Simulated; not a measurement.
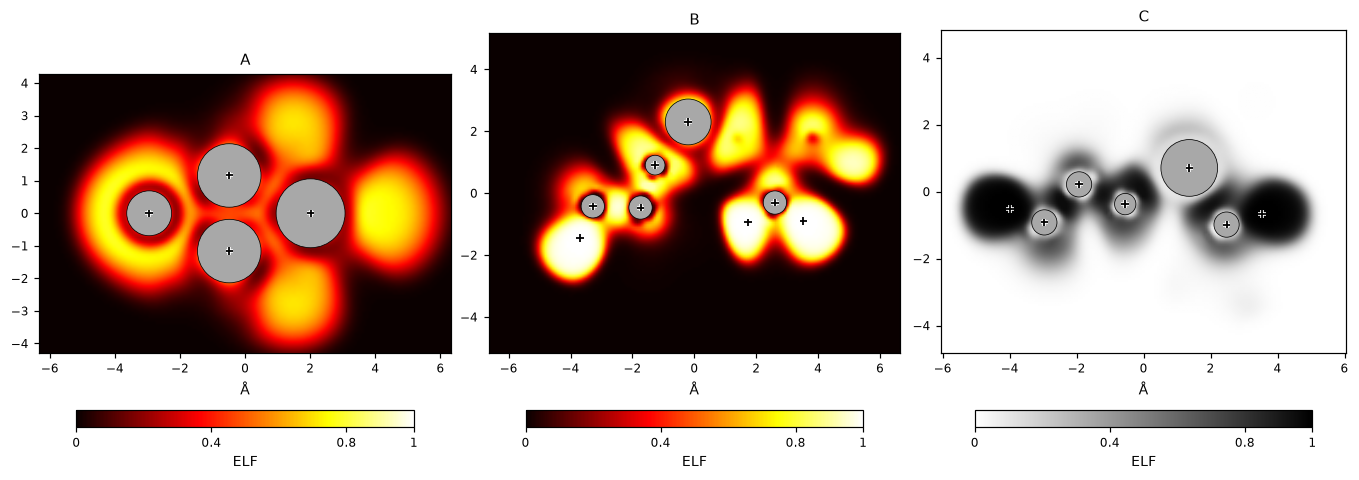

The electron localisation function of 3 systems, each on a plane through atoms (crosses mark nuclei in the plane; grey discs cover the cores).

The calculation used RKS PBE0-D4/def2-TZVP.

System 1: C8H18F2N2W (W(NtBu)2F2), the plane of atoms N16, C17 and C20. Geometry: PBE-D4/def2-SVP; core potentials replace the inner electrons of W.

```xyz
31

W    -1.7653    0.0903   -1.2653
N    -1.7594    0.0547    0.4962
C    -1.3478    0.0061    1.8816
C    -0.1123    0.9023    2.0959
C    -1.0241   -1.4558    2.2515
C    -2.5254    0.5246    2.7347
H    -0.3248    1.9425    1.7783
H     0.1793    0.9149    3.1657
H     0.7497    0.5293    1.5089
H    -0.7342   -1.5331    3.3190
H    -1.9060   -2.1042    2.0802
H    -0.1885   -1.8399    1.6331
H    -2.7729    1.5698    2.4623
H    -3.4262   -0.0984    2.5686
H    -2.2679    0.4931    3.8129
N    -0.1096    0.0560   -1.8712
C     1.3366   -0.0010   -1.8995
C     1.8274   -1.1338   -0.9761
C     1.9018    1.3586   -1.4408
C     1.7611   -0.2868   -3.3559
H     1.3903   -2.1044   -1.2850
H     2.9325   -1.2193   -1.0152
H     1.5321   -0.9407    0.0742
H     3.0101    1.3548   -1.4826
H     1.5300    2.1735   -2.0928
H     1.5913    1.5806   -0.4009
H     1.3434   -1.2541   -3.6997
H     1.3893    0.5096   -4.0303
H     2.8665   -0.3311   -3.4377
F    -2.4952    1.7696   -1.7731
F    -2.5821   -1.5276   -1.8368
```

System 2: C10H26GaN, the plane of atoms Ga1, N2 and C3. Geometry: PBE-D4/def2-SVP.

```xyz
38

Ga   -0.2817    0.2147   -0.8792
N    -0.2672    0.1766    1.3172
C     0.3282   -0.8725    2.2062
C     0.1368   -0.4603    3.6765
C    -0.3906   -2.1984    1.9268
C     1.8216   -0.9882    1.8759
H     0.1566    1.0900    1.5431
H    -1.2664    0.2866    1.5488
H     0.6385    0.5064    3.8910
H     0.5673   -1.2197    4.3598
H    -0.9394   -0.3547    3.9275
H    -1.4798   -2.1148    2.1231
H    -0.2579   -2.5101    0.8737
H     0.0098   -2.9956    2.5831
H     1.9748   -1.2983    0.8251
H     2.3430   -0.0199    2.0237
H     2.3020   -1.7354    2.5374
C     1.6651    0.3496   -1.3971
C     1.8268    0.9532   -2.8009
H     2.1463   -0.6529   -1.3619
H     2.2126    0.9731   -0.6549
H     2.8897    1.0498   -3.1168
H     1.3199    0.3383   -3.5755
H     1.3797    1.9683   -2.8665
C    -1.2722    1.9791   -0.9804
C    -0.5321    3.1776   -0.3721
H    -2.2870    1.8783   -0.5309
H    -1.4616    2.1721   -2.0606
H    -1.0697    4.1445   -0.4971
H    -0.3678    3.0670    0.7259
H     0.4760    3.3103   -0.8219
C    -1.3468   -1.4095   -1.4236
C    -1.9072   -1.2633   -2.8471
H    -2.1826   -1.5693   -0.7053
H    -0.7144   -2.3233   -1.3610
H    -2.5060   -2.1425   -3.1743
H    -2.5665   -0.3737   -2.9395
H    -1.0978   -1.1331   -3.5980
```

System 3: Te5W3, the plane of atoms W3, W2 and Te4. Geometry: PBE-D4/def2-SVP; core potentials replace the inner electrons of W and Te.

```xyz
8

W    -1.1093    0.0654    0.6576
W     1.1590   -1.1784   -0.2938
W     1.0505    1.1050   -0.7044
Te    3.2387   -0.1545   -1.7179
Te   -3.6270   -0.0560    0.6497
Te   -0.7409   -0.4020   -2.0431
Te   -0.0854    2.4213    1.3472
Te    0.1144   -1.8008    2.1047
```

### Which map belongs to which system?

Panel A is system 3, Te5W3: the plane holds W and Te. W–W (2.32 Å): the ELF is about 0.45 at the midpoint. Panel B is system 1, C8H18F2N2W: the plane holds W, C, H and N. C–N (1.45 Å): the ELF peaks at about 0.90 between the atoms, as expected for a shared electron pair. Panel C is system 2, C10H26GaN: the plane holds Ga, N, C and H. C–N (1.50 Å): the ELF peaks at about 0.95 between the atoms, as expected for a covalent bond.

Run times: 3 timed runs behind this (PBE0-D4/def2-TZVP single point; inputs of 8 to 38 atoms) needed 46 to 60 s of wall time each, on 4 threads of Arm Neoverse V1. Launch command: `dft run in.yaml --threads 4 --pin off --events-out ev --progress --plain --max-ram 6963MiB`. The hosts were shared, and the program was a development build.
